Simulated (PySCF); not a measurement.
## Run report: MoBr2O2, energy and gradient calculation

The run: energy and gradient calculation of MoBr2O2. Method and program: HF/STO-3G, RHF (PySCF 2.14.0).

The geometry comes from this level: GFN2-xTB. Figures and captions count atoms from 1; the log counts them from 0 in places.

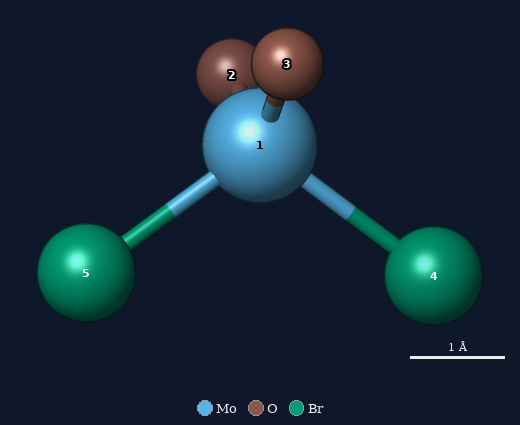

*The structure (ball-and-stick view, seen at a tilt; atoms are numbered from 1 in the order of the input). Sticks mark near contacts.*

Bond lengths as drawn: Br–Mo 2.34 Å and Mo–O 1.63 Å.

### Input (calc.py)
```python
# MoO2Br2
import pyscf.grad
from pyscf import gto, scf

mol = gto.Mole()
mol.atom = '''
Mo     0.349032    -0.000567     0.244814
O      0.073907    -0.028629     3.305830
O      3.133771     0.020844    -1.055525
Br    -1.791460     3.579406    -1.218023
Br    -1.765269    -3.571034    -1.277096
'''
mol.max_memory = 1860
mol.unit = 'bohr'
mol.basis = 'sto-3g'
mol.verbose = 3
mol.build()

myscf = scf.RHF(mol)
myscf.conv_tol = 1e-10
myscf.kernel()
if not myscf.converged:
    myscf = myscf.newton().run(myscf.mo_coeff, myscf.mo_occ)

energy = myscf.e_tot
print(f'total energy: {energy:.8f} hartree')
grad = myscf.Gradients().kernel()
myscf.analyze()
```

Launch command:
```bash
OMP_NUM_THREADS=1 python calc.py
```

### Output
```
converged SCF energy = -9173.21360960737
total energy: -9173.21360961 hartree
--------------- RHF gradients ---------------
         x                y                z
0 Mo     0.0378171064    -0.0001126245     0.0264979570
1 O    -0.0417181832    -0.0003260981     0.0133827615
2 O    -0.0016332664     0.0003881699    -0.0437686542
3 Br     0.0027752608    -0.0059594585     0.0018547807
4 Br     0.0027590824     0.0060100111     0.0020331550
----------------------------------------------
**** MO energy ****
MO #1   energy= -713.883566909921  occ= 2
MO #2   energy= -484.47980934583   occ= 2
MO #3   energy= -484.479766405513  occ= 2
MO #4   energy= -100.964742048649  occ= 2
MO #5   energy= -94.2600886709989  occ= 2
MO #6   energy= -94.2600789325862  occ= 2
MO #7   energy= -94.2586558815362  occ= 2
MO #8   energy= -63.2067479500441  occ= 2
MO #9   energy= -63.2066097739067  occ= 2
MO #10  energy= -57.7558734861817  occ= 2
MO #11  energy= -57.7558315994584  occ= 2
MO #12  energy= -57.7547432600187  occ= 2
MO #13  energy= -57.7547013547038  occ= 2
MO #14  energy= -57.7545418357688  occ= 2
MO #15  energy= -57.7544998817893  occ= 2
MO #16  energy= -20.3176058536228  occ= 2
MO #17  energy= -20.3175302674115  occ= 2
MO #18  energy= -18.171166200672   occ= 2
MO #19  energy= -15.4211684668369  occ= 2
MO #20  energy= -15.4195491954887  occ= 2
MO #21  energy= -15.4171547300142  occ= 2
MO #22  energy= -9.15362947692171  occ= 2
MO #23  energy= -9.15352163754227  occ= 2
MO #24  energy= -9.01143895184527  occ= 2
MO #25  energy= -9.00833920628004  occ= 2
MO #26  energy= -9.00608443211464  occ= 2
MO #27  energy= -9.00480023714692  occ= 2
MO #28  energy= -9.00404474323765  occ= 2
MO #29  energy= -6.90267136831279  occ= 2
MO #30  energy= -6.90244986806378  occ= 2
MO #31  energy= -6.89443855100691  occ= 2
MO #32  energy= -6.89439477416977  occ= 2
MO #33  energy= -6.89349204837461  occ= 2
MO #34  energy= -6.89326524257688  occ= 2
MO #35  energy= -2.91254870014957  occ= 2
MO #36  energy= -2.25862699617659  occ= 2
MO #37  energy= -2.25851605285631  occ= 2
MO #38  energy= -2.25602905946516  occ= 2
MO #39  energy= -2.25584716924591  occ= 2
MO #40  energy= -2.25512033657906  occ= 2
MO #41  energy= -2.25477032879002  occ= 2
MO #42  energy= -2.24775910991644  occ= 2
MO #43  energy= -2.24772491760772  occ= 2
MO #44  energy= -2.24772013004458  occ= 2
MO #45  energy= -2.2476858451706   occ= 2
MO #46  energy= -2.01618276137502  occ= 2
MO #47  energy= -1.97589761674356  occ= 2
MO #48  energy= -1.95456766208462  occ= 2
MO #49  energy= -1.21412611378534  occ= 2
MO #50  energy= -1.17873429023442  occ= 2
MO #51  energy= -0.875385717032317 occ= 2
MO #52  energy= -0.867207008742843 occ= 2
MO #53  energy= -0.56592009259298  occ= 2
MO #54  energy= -0.533323994844812 occ= 2
MO #55  energy= -0.505847640265243 occ= 2
MO #56  energy= -0.463531649703972 occ= 2
MO #57  energy= -0.446970133993308 occ= 2
MO #58  energy= -0.398007559001771 occ= 2
MO #59  energy= -0.391206898009269 occ= 2
MO #60  energy= -0.388918271662574 occ= 2
MO #61  energy= -0.359740970942501 occ= 2
MO #62  energy= -0.347052171177101 occ= 2
MO #63  energy= -0.332485564220134 occ= 2
MO #64  energy= -0.324992813161022 occ= 2
MO #65  energy= 0.114039562367846  occ= 0
MO #66  energy= 0.177397164061695  occ= 0
MO #67  energy= 0.19625054936751   occ= 0
MO #68  energy= 0.250651219338397  occ= 0
MO #69  energy= 0.272991138884226  occ= 0
MO #70  energy= 0.47473229107126   occ= 0
MO #71  energy= 0.589552983369122  occ= 0
MO #72  energy= 0.6055652895429    occ= 0
MO #73  energy= 0.724290708534461  occ= 0
 ** Mulliken atomic charges  **
charge of    0Mo =      1.28376
charge of    1O =     -0.32276
charge of    2O =     -0.32276
charge of    3Br =     -0.31917
charge of    4Br =     -0.31907
Dipole moment(X, Y, Z, Debye):  0.78725, -0.00146,  0.55207
```

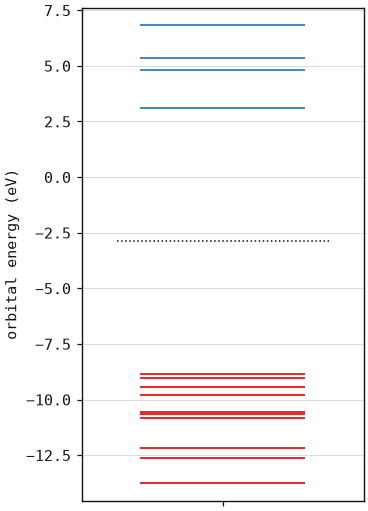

*Orbital energies near the frontier; the dotted line parts filled from empty levels, and levels within 0.02 eV of each other stand side by side.*

Highest filled −8.84 eV, lowest empty 3.10 eV, 11.94 eV apart.

### Results in brief

- outcome: converged
- total energy: −9173.213610 hartree
- basis functions: 73
- largest force: 2.375 eV/Å
- HOMO: −8.84 eV
- LUMO: 3.10 eV
- dipole moment: 0.96 D
- hardware: 1 thread of Intel Xeon @ 2.70GHz, 189 GiB of memory available, shared host
- wall time: 14 s
- peak memory: 0.15 GiB

The record of the run, not the program, notes: no relativistic term for heavy atoms.
